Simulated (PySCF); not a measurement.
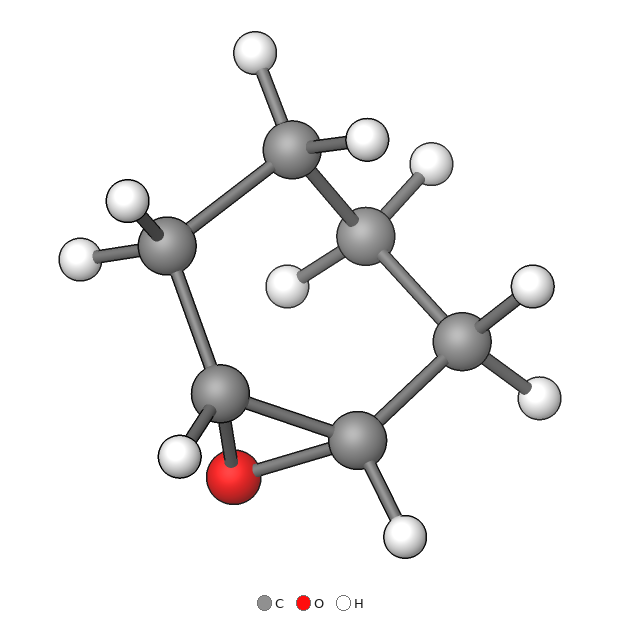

The picture shows a molecular structure as a ball-and-stick model.

Geometry: a frame of a GFN2-xTB molecular-dynamics simulation, not a minimum.

What does the picture show?

The molecule is C₆H₁₀O. SMILES: `C1CC[C@H]2O[C@H]2C1`. Independent rings (smallest set): 1 of 3 members, 1 of 6 members. Among its groups: ether. Coordination, clear cases only: 4 C tetrahedral.

The PBE0/pcSseg-1 NMR shielding run behind this (17 atoms in its input) took 50 s of wall time on one thread (processor not recorded).
